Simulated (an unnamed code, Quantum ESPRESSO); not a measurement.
# Band line-up of the BeTe/GaP(110) superlattice, 5 + 5 layers, a = 5.473 Å, part 2 of 7

How do the band edges meet in the BeTe/GaP(110) superlattice, 5 + 5 layers, a = 5.473 Å?

Quantum ESPRESSO 7.5; plane-wave DFT, LDA, GBRV ultrasoft pseudopotentials; cross-check by the unnamed code with PAW datasets.

So far. Step 3 (SCF with pw.x of bulk BeTe): The run needed 7 iterations to bring the estimated error under 1e-07 Ry.

### 4. Band structure of bulk BeTe

A bands run reads the converged density and follows the path given under K_POINTS.

Contents of a.bands.in:

```
&control
  prefix = 'a.bands'
  outdir = './out'
  pseudo_dir = './pseudo'
  calculation = 'bands'
/
&system
  ibrav = 0
  nat = 4
  ntyp = 2
  ecutwfc = 40
  ecutrho = 200
  occupations = 'smearing'
  smearing = 'fd'
  degauss = 0.002
  nbnd = 18
/
&electrons
  conv_thr = 1e-07
  mixing_beta = 0.5
  electron_maxstep = 120
/
ATOMIC_SPECIES
  Be  9.0122  be_lda_v1.4.uspp.F.UPF
  Te  127.6000  te_lda_v1.uspp.F.UPF
CELL_PARAMETERS angstrom
  5.47300000000000 0.00000000000000 0.00000000000000
  0.00000000000000 3.86999541343397 0.00000000000000
  0.00000000000000 0.00000000000000 3.86999541343397
ATOMIC_POSITIONS crystal
  Be  0.000000000000 0.000000000000 0.000000000000
  Te  0.250000000000 0.500000000000 0.000000000000
  Be  0.500000000000 0.500000000000 0.500000000000
  Te  0.750000000000 0.000000000000 0.500000000000
K_POINTS crystal_b
6
  0.0000000000 0.0000000000 0.0000000000 20
  1.0000000000 0.0000000000 0.0000000000 1
  0.0000000000 0.0000000000 0.0000000000 20
  0.5000000000 0.0000000000 0.5000000000 1
  0.0000000000 0.0000000000 0.0000000000 20
  0.0000000000 0.5000000000 0.5000000000 1
```

Started as:

```bash
cp -r out/a.save out/a.bands.save
cp out/a.xml out/a.bands.xml
OMP_NUM_THREADS=1 mpirun -n 4 pw.x -nk 4 -in a.bands.in > a.bands.out
```

The program printed:

```text
[banner, memory and clock lines left out]
Program PWSCF v.7.5 starts

          URL

     Atomic positions and unit cell read from directory:
     ./out/a.bands.save/

     Found identity + ( -0.5000 -0.5000 -0.5000) symmetry
     This is a supercell, fractional translations are disabled
     Message from routine setup:
     using ibrav=0 with symmetry is DISCOURAGED, use correct ibrav instead

     G-vector sticks info

     bravais-lattice index     =            0
     lattice parameter (alat)  =      10.3425  a.u.
     unit-cell volume          =     553.1500 (a.u.)^3
     number of atoms/cell      =            4
     number of atomic types    =            2
     number of electrons       =        20.00
     number of Kohn-Sham states=           18
     kinetic-energy cutoff     =      40.0000  Ry
     charge density cutoff     =     200.0000  Ry
     Exchange-correlation= SLA  PZ   NOGX NOGC
                           (   1   1   0   0   0   0   0)

     celldm(1)=  10.342471  celldm(2)=   0.000000  celldm(3)=   0.000000
     celldm(4)=   0.000000  celldm(5)=   0.000000  celldm(6)=   0.000000

     crystal axes: (cart. coord. in units of alat)
               a(1) = (   1.000000   0.000000   0.000000 )
               a(2) = (   0.000000   0.707107   0.000000 )
               a(3) = (   0.000000   0.000000   0.707107 )

     reciprocal axes: (cart. coord. in units 2 pi/alat)
               b(1) = (  1.000000  0.000000  0.000000 )
               b(2) = (  0.000000  1.414214  0.000000 )
               b(3) = (  0.000000  0.000000  1.414214 )

     PseudoPot. # 1 for Be read from file:
     ./pseudo/be_lda_v1.4.uspp.F.UPF
     Pseudo is Ultrasoft, Zval =  4.0
     Generated by new atomic code, or converted to UPF format
     Using radial grid of  769 points,  6 beta functions with:
                l(1) =   0
                l(2) =   0
                l(3) =   0
                l(4) =   1
                l(5) =   1
                l(6) =   2
     Q(r) pseudized with 10 coefficients,  rinner =    1.000   1.000   1.000
                                                       1.000   1.000

     PseudoPot. # 2 for Te read from file:
     ./pseudo/te_lda_v1.uspp.F.UPF
     Pseudo is Ultrasoft + core correction, Zval =  6.0
     Generated by new atomic code, or converted to UPF format
     Using radial grid of  891 points,  5 beta functions with:
                l(1) =   0
                l(2) =   0
                l(3) =   1
                l(4) =   1
                l(5) =   2
     Q(r) pseudized with  6 coefficients,  rinner =    1.800   1.800   1.800
                                                       1.800   1.800

     atomic species   valence    mass     pseudopotential
     Be                4.00     9.01220     Be( 1.00)
     Te                6.00   127.60000     Te( 1.00)

      8 Sym. Ops. (no inversion) found

   Cartesian axes

     site n.     atom                  positions (alat units)
         1        Be     tau(   1) = (   0.0000000   0.0000000   0.0000000  )
         2        Te     tau(   2) = (   0.2500000   0.3535534   0.0000000  )
         3        Be     tau(   3) = (   0.5000000   0.3535534   0.3535534  )
         4        Te     tau(   4) = (   0.7500000   0.0000000   0.3535534  )

     number of k points=    63  Fermi-Dirac smearing, width (Ry)=  0.0020
                       cart. coord. in units 2pi/alat
        k(    1) = (   0.0000000   0.0000000   0.0000000), wk =   0.0317460
        k(    2) = (   0.0500000   0.0000000   0.0000000), wk =   0.0317460
        k(    3) = (   0.1000000   0.0000000   0.0000000), wk =   0.0317460
        k(    4) = (   0.1500000   0.0000000   0.0000000), wk =   0.0317460
        k(    5) = (   0.2000000   0.0000000   0.0000000), wk =   0.0317460
        k(    6) = (   0.2500000   0.0000000   0.0000000), wk =   0.0317460
        k(    7) = (   0.3000000   0.0000000   0.0000000), wk =   0.0317460
        k(    8) = (   0.3500000   0.0000000   0.0000000), wk =   0.0317460
        k(    9) = (   0.4000000   0.0000000   0.0000000), wk =   0.0317460
        k(   10) = (   0.4500000   0.0000000   0.0000000), wk =   0.0317460
        k(   11) = (   0.5000000   0.0000000   0.0000000), wk =   0.0317460
        k(   12) = (   0.5500000   0.0000000   0.0000000), wk =   0.0317460
        k(   13) = (   0.6000000   0.0000000   0.0000000), wk =   0.0317460
        k(   14) = (   0.6500000   0.0000000   0.0000000), wk =   0.0317460
        k(   15) = (   0.7000000   0.0000000   0.0000000), wk =   0.0317460
        k(   16) = (   0.7500000   0.0000000   0.0000000), wk =   0.0317460
        k(   17) = (   0.8000000   0.0000000   0.0000000), wk =   0.0317460
        k(   18) = (   0.8500000   0.0000000   0.0000000), wk =   0.0317460
        k(   19) = (   0.9000000   0.0000000   0.0000000), wk =   0.0317460
        k(   20) = (   0.9500000   0.0000000   0.0000000), wk =   0.0317460
        k(   21) = (   1.0000000   0.0000000   0.0000000), wk =   0.0317460
        k(   22) = (   0.0000000   0.0000000   0.0000000), wk =   0.0317460
        k(   23) = (   0.0250000   0.0000000   0.0353553), wk =   0.0317460
        k(   24) = (   0.0500000   0.0000000   0.0707107), wk =   0.0317460
        k(   25) = (   0.0750000   0.0000000   0.1060660), wk =   0.0317460
        k(   26) = (   0.1000000   0.0000000   0.1414214), wk =   0.0317460
        k(   27) = (   0.1250000   0.0000000   0.1767767), wk =   0.0317460
        k(   28) = (   0.1500000   0.0000000   0.2121320), wk =   0.0317460
        k(   29) = (   0.1750000   0.0000000   0.2474874), wk =   0.0317460
        k(   30) = (   0.2000000   0.0000000   0.2828427), wk =   0.0317460
        k(   31) = (   0.2250000   0.0000000   0.3181981), wk =   0.0317460
        k(   32) = (   0.2500000   0.0000000   0.3535534), wk =   0.0317460
        k(   33) = (   0.2750000   0.0000000   0.3889087), wk =   0.0317460
        k(   34) = (   0.3000000   0.0000000   0.4242641), wk =   0.0317460
        k(   35) = (   0.3250000   0.0000000   0.4596194), wk =   0.0317460
        k(   36) = (   0.3500000   0.0000000   0.4949747), wk =   0.0317460
        k(   37) = (   0.3750000   0.0000000   0.5303301), wk =   0.0317460
        k(   38) = (   0.4000000   0.0000000   0.5656854), wk =   0.0317460
        k(   39) = (   0.4250000   0.0000000   0.6010408), wk =   0.0317460
        k(   40) = (   0.4500000   0.0000000   0.6363961), wk =   0.0317460
        k(   41) = (   0.4750000   0.0000000   0.6717514), wk =   0.0317460
        k(   42) = (   0.5000000   0.0000000   0.7071068), wk =   0.0317460
        k(   43) = (   0.0000000   0.0000000   0.0000000), wk =   0.0317460
        k(   44) = (   0.0000000   0.0353553   0.0353553), wk =   0.0317460
[...]
5.7216   5.7216   8.5322   9.7737  10.3168  10.3919  10.3919  12.6738
    14.5657  14.6027

          k = 0.2000 0.0000 0.2828 (  2373 PWs)   bands (ev):

   -92.2901 -92.2897  -6.3245  -4.8666   1.0543   2.6235   3.4251   3.6978
     5.6211   5.6211   8.6687   9.7416  10.5129  10.5130  10.7919  13.0708
    14.0884  14.1635

          k = 0.2250 0.0000 0.3182 (  2371 PWs)   bands (ev):

   -92.2901 -92.2897  -6.2222  -4.9118   1.0042   2.7129   2.9906   3.8102
     5.5227   5.5227   8.8137   9.7074  10.6152  10.6153  11.2990  13.4344
    13.6042  13.7239

          k = 0.2500 0.0000 0.3536 (  2363 PWs)   bands (ev):

   -92.2901 -92.2896  -6.1118  -4.9559   0.9145   2.5702   2.8691   3.9315
     5.4284   5.4284   8.9674   9.6728  10.6937  10.6938  11.8286  13.1229
    13.2920  13.7490

          k = 0.2750 0.0000 0.3889 (  2356 PWs)   bands (ev):

   -92.2900 -92.2896  -5.9950  -4.9979   0.8019   2.1680   3.0747   4.0597
     5.3399   5.3399   9.1286   9.6390  10.7468  10.7468  12.3491  12.6741
    12.8743  13.9976

          k = 0.3000 0.0000 0.4243 (  2359 PWs)   bands (ev):

   -92.2901 -92.2896  -5.8739  -5.0370   0.6809   1.7882   3.3136   4.1924
     5.2584   5.2584   9.2946   9.6070  10.7758  10.7758  12.1601  12.4766
    12.9537  14.1675

          k = 0.3250 0.0000 0.4596 (  2354 PWs)   bands (ev):

   -92.2900 -92.2896  -5.7513  -5.0726   0.5613   1.4348   3.5732   4.3268
     5.1849   5.1849   9.4604   9.5774  10.7848  10.7848  11.7276  12.1044
    13.4842  14.2614

          k = 0.3500 0.0000 0.4950 (  2355 PWs)   bands (ev):

   -92.2900 -92.2896  -5.6304  -5.1042   0.4497   1.1123   3.8423   4.4592
     5.1201   5.1201   9.5509   9.6160  10.7791  10.7791  11.3254  11.7632
    13.9647  14.2978

          k = 0.3750 0.0000 0.5303 (  2350 PWs)   bands (ev):

   -92.2900 -92.2896  -5.5153  -5.1314   0.3503   0.8253   4.1102   4.5852
     5.0645   5.0645   9.5278   9.7413  10.7642  10.7643  10.9808  11.4587
    14.2992  14.3146

          k = 0.4000 0.0000 0.5657 (  2360 PWs)   bands (ev):

   -92.2901 -92.2896  -5.4105  -5.1539   0.2660   0.5792   4.3649   4.6998
     5.0185   5.0185   9.5086   9.7965  10.7373  10.7453  10.7453  11.1970
    14.2838  14.4577

          k = 0.4250 0.0000 0.6010 (  2362 PWs)   bands (ev):

   -92.2901 -92.2897  -5.3212  -5.1715   0.1988   0.3796   4.5920   4.7974
     4.9825   4.9825   9.4934   9.7425  10.6379  10.7264  10.7264  10.9842
    14.2631  14.4300

          k = 0.4500 0.0000 0.6364 (  2358 PWs)   bands (ev):

   -92.2901 -92.2896  -5.2526  -5.1842   0.1499   0.2319   4.7744   4.8723
     4.9566   4.9566   9.4824   9.6202  10.6456  10.7107  10.7107  10.8267
    14.2445  14.3382

          k = 0.4750 0.0000 0.6718 (  2354 PWs)   bands (ev):

   -92.2901 -92.2896  -5.2093  -5.1919   0.1203   0.1410   4.8940   4.9197
     4.9410   4.9411   9.4758   9.5139  10.6807  10.7004  10.7004  10.7297
    14.2318  14.2580

          k = 0.5000 0.0000 0.7071 (  2340 PWs)   bands (ev):

   -92.2900 -92.2895  -5.1944  -5.1944   0.1103   0.1104   4.9358   4.9358
     4.9358   4.9359   9.4735   9.4736  10.6968  10.6969  10.6969  10.6969
    14.2274  14.2275

          k = 0.0000 0.0000 0.0000 (  2405 PWs)   bands (ev):

   -92.2905 -92.2896  -6.7350  -4.6294   0.6634   3.2462   3.2462   6.1907
     6.1907   6.1907   7.8106   8.6634   9.7246   9.7247   9.7247  10.5740
    15.1652  16.5450

          k = 0.0000 0.0354 0.0354 (  2403 PWs)   bands (ev):

   -92.2904 -92.2896  -6.7260  -4.6283   0.6726   3.2193   3.2244   6.1319
     6.1496   6.1496   7.8648   8.7112   9.6983   9.7796   9.7797  10.6445
    15.1868  16.4857

          k = 0.0000 0.0707 0.0707 (  2387 PWs)   bands (ev):

   -92.2902 -92.2897  -6.6993  -4.6249   0.7000   3.1417   3.1631   5.9654
     6.0339   6.0339   8.0234   8.8513   9.6300   9.9370   9.9371  10.8338
    15.2316  16.1100

          k = 0.0000 0.1061 0.1061 (  2377 PWs)   bands (ev):

   -92.2902 -92.2897  -6.6551  -4.6197   0.7452   3.0219   3.0725   5.7143
     5.8615   5.8615   8.2759   9.0751   9.5353  10.1785  10.1786  11.0954
    15.1624  15.7715

          k = 0.0000 0.1414 0.1414 (  2381 PWs)   bands (ev):

   -92.2902 -92.2897  -6.5935  -4.6130   0.8074   2.8711   2.9656   5.4037
     5.6524   5.6524   8.6091   9.3712   9.4226  10.4836  10.4837  11.3758
    14.8178  15.5384

          k = 0.0000 0.1768 0.1768 (  2371 PWs)   bands (ev):

   -92.2901 -92.2897  -6.5151  -4.6056   0.8853   2.7010   2.8552   5.0547
     5.4230   5.4231   9.0100   9.2968   9.7272  10.8352  10.8352  11.6044
    14.4731  14.9751

          k = 0.0000 0.2121 0.2121 (  2369 PWs)   bands (ev):

   -92.2901 -92.2897  -6.4205  -4.5981   0.9765   2.5231   2.7517   4.6824
     5.1856   5.1856   9.1622   9.4670  10.1309  11.2203  11.2203  11.6891
    14.3110  14.3537

          k = 0.0000 0.2475 0.2475 (  2369 PWs)   bands (ev):

   -92.2901 -92.2897  -6.3104  -4.5914   1.0766   2.3489   2.6636   4.2974
     4.9484   4.9485   9.0228   9.9698  10.5693  11.5729  11.6294  11.6295
    13.7078  14.0666

          k = 0.0000 0.2828 0.2828 (  2367 PWs)   bands (ev):

   -92.2901 -92.2896  -6.1860  -4.5860   1.1770   2.1922   2.5966   3.9070
     4.7176   4.7176   8.8820  10.5076  11.0233  11.2999  12.0558  12.0559
    13.0615  13.5314

          k = 0.0000 0.3182 0.3182 (  2366 PWs)   bands (ev):

   -92.2901 -92.2896  -6.0486  -4.5825   1.2595   2.0744   2.5549   3.5169
     4.4971   4.4972   8.7429  10.9526  11.0587  11.4461  12.4432  12.4942
    12.4943  13.0579

          k = 0.0000 0.3536 0.3536 (  2374 PWs)   bands (ev):

   -92.2901 -92.2897  -5.8998  -4.5813   1.2937   2.0283   2.5407   3.1315
     4.2900   4.2901   8.6077  10.5869  11.4395  11.6631  12.0397  12.8236
    12.9407  12.9407

          k = 0.0000 0.3889 0.3889 (  2358 PWs)   bands (ev):

   -92.2900 -92.2896  -5.7418  -4.5825   1.2595   2.0745   2.5549   2.7550
     4.0985   4.0985   8.4785  10.2319  11.0587  11.4461  12.4432  13.0579
    13.3918  13.3918

          k = 0.0000 0.4243 0.4243 (  2366 PWs)   bands (ev):

   -92.2901 -92.2896  -5.5772  -4.5860   1.1769   2.1922   2.3915   2.5966
     3.9241   3.9241   8.3566   9.9029  10.5076  11.0234  13.0615  13.5314
    13.8444  13.8444

          k = 0.0000 0.4596 0.4596 (  2360 PWs)   bands (ev):

   -92.2901 -92.2896  -5.4097  -4.5914   1.0766   2.0456   2.3489   2.6635
     3.7681   3.7681   8.2432   9.6081   9.9698  10.5693  13.7078  14.0666
    14.2950  14.2950

          k = 0.0000 0.4950 0.4950 (  2368 PWs)   bands (ev):

   -92.2901 -92.2897  -5.2434  -4.5981   0.9765   1.7225   2.5231   2.7517
     3.6314   3.6314   8.1395   9.3519   9.4670  10.1310  14.3537  14.6107
    14.7393  14.7394

          k = 0.0000 0.5303 0.5303 (  2366 PWs)   bands (ev):

   -92.2901 -92.2897  -5.0837  -4.6056   0.8853   1.4286   2.7010   2.8552
     3.5146   3.5147   8.0467   9.0100   9.1366   9.7272  14.9751  15.1349
    15.1711  15.1711

          k = 0.0000 0.5657 0.5657 (  2368 PWs)   bands (ev):

   -92.2901 -92.2897  -4.9371  -4.6130   0.8074   1.1710   2.8711   2.9656
     3.4185   3.4185   7.9664   8.6091   8.9628   9.3712  15.5384  15.5805
    15.5805  15.6114

          k = 0.0000 0.6010 0.6010 (  2364 PWs)   bands (ev):

   -92.2901 -92.2896  -4.8109  -4.6196   0.7452   0.9578   3.0219   3.0724
     3.3433   3.3433   7.9006   8.2759   8.8300   9.0751  15.9515  15.9516
    15.9985  16.0106

          k = 0.0000 0.6364 0.6364 (  2346 PWs)   bands (ev):

   -92.2900 -92.2895  -4.7131  -4.6249   0.7000   0.7974   3.1417   3.1630
     3.2894   3.2895   7.8514   8.0234   8.7368   8.8513  16.2595  16.2595
    16.3067  16.3169

          k = 0.0000 0.6718 0.6718 (  2330 PWs)   bands (ev):

   -92.2899 -92.2895  -4.6508  -4.6282   0.6726   0.6974   3.2193   3.2244
     3.2570   3.2570   7.8210   7.8648   8.6817   8.7112  16.4694  16.4694
    16.4856  16.4912

          k = 0.0000 0.7071 0.7071 (  2324 PWs)   bands (ev):

   -92.2899 -92.2894  -4.6294  -4.6294   0.6634   0.6634   3.2461   3.2462
     3.2462   3.2462   7.8106   7.8106   8.6635   8.6635  16.5449  16.5450
    16.5450  16.5450

     XML data file, pseudopotentials, collected wavefunctions

```

Numbers from this step:

```
valence top, on the run's zero       : 6.191 eV
conduction bottom, on the run's zero : 7.811 eV
gap by band count                    : 1.620 eV
```

Band numbers count within the set of bands kept for display; the cell holds two formula units, so the X point along 001 folds onto the zone centre. The electronic bands at the labelled points (eV, zero at the Fermi level, which the smearing puts inside the gap; v1 is the highest filled band, c1 the lowest empty one):

```csv
point,v4,v3,v2,v1,c1,c2,c3,c4
L,-1.81,-1.81,-1.81,-1.81,2.73,2.73,3.95,3.95
Γ,-3.50,-0.55,-0.55,-0.55,1.07,1.92,2.98,2.98
X,-3.50,-3.50,-3.50,-3.50,1.07,1.07,1.92,1.92
```

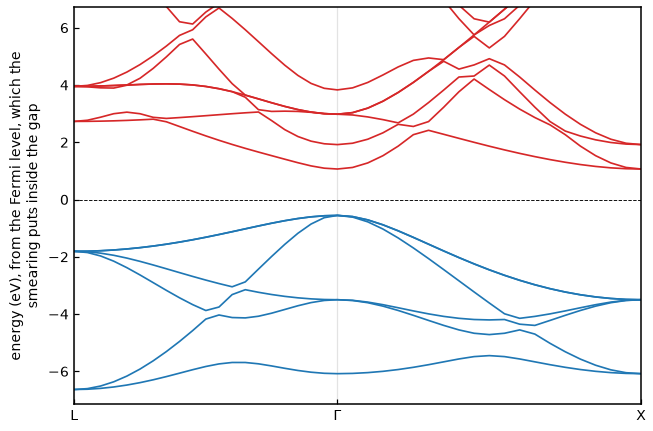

Electronic bands along the path; lines of filled and empty bands in two colours.

### 5. Electrostatic potential of bulk BeTe

plot_num = 11 writes the bare and Hartree potential, whose mean serves as the common reference.

Contents of a.pot.in:

```
&inputpp
  prefix = 'a'
  outdir = './out'
  filplot = 'a.pot.dat'
  plot_num = 11
/
```

Started as:

```bash
OMP_NUM_THREADS=1 mpirun -n 4 pp.x -in a.pot.in > a.pot.out
```

The program printed:

```text
[banner, memory and clock lines left out]
Program POST-PROC v.7.5 starts

          URL

     ./out/a.save/

     IMPORTANT: XC functional enforced from input :
     Exchange-correlation= PZ
                           (   1   1   0   0   0   0   0)
     Any further DFT definition will be discarded
     Please, verify this is what you really want

     Calling punch_plot, plot_num =  11
     Writing data to file  a.pot.dat
     Message from routine chdens:
     namelist plot not found or invalid, exiting
```

Electrostatic potential energy of an electron; zero at the Fermi level, which the smearing puts inside the gap. Potential energy, planar mean against z:

```csv
z (Å),"potential energy, planar mean (eV)"
0.00,9.88
0.32,7.32
0.54,3.95
0.86,-0.237
1.18,0.805
1.40,3.95
1.72,8.67
2.04,9.57
2.37,5.70
2.58,2.25
2.90,-0.651
3.23,2.25
3.44,5.70
3.76,9.57
```

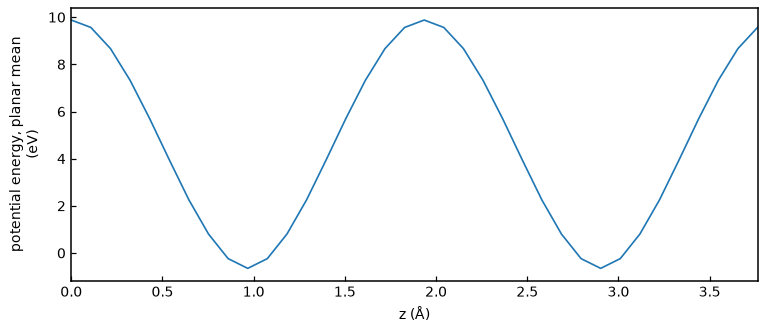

Potential energy, planar mean, plotted against z.

### 6. Macroscopic average of bulk BeTe

average.x takes the planar mean and smooths it over a window of one repeat.

Contents of a.avg.in:

```
1
a.pot.dat
1.0
40
3
7.3132314349
```

Started as:

```bash
OMP_NUM_THREADS=1 average.x < a.avg.in > a.avg.out
```

The program printed:

```text
[banner, memory and clock lines left out]
Program AVERAGE v.7.5 starts

          URL

     Reading header from file  a.pot.dat
     Reading data from file  a.pot.dat
     Output written to file avg.dat

[...]
```

Read from the output:

```
average.x's running mean over the crystal, on the run's own zero                  : 11.48 eV
mean potential by an exact Fourier window over the crystal, on the run's own zero : 11.48 eV
```

Electrostatic potential energy of an electron; zero at the Fermi level, which the smearing puts inside the gap; window 3.8700 Å. The potential energy, running mean stays at 4.74 eV for z from 0 to 3.77 Å.

[end of part 2 of 7]

[Logs are printed without paths, hosts, clocks, repeated set-up lines and the standing remarks that a program may print on its own settings, such as how far it seeks lower states.]

[Hosts, paths, dates, database ids (printed as entryN), source tags and the programs' standing remarks are cut or masked in the printed files.]

[Maps of the electrostatic potential energy from the unnamed code leave out the sawtooth potential of an applied field or a dipole correction, so their vacuum need not be flat; planar profiles and work functions include it.]
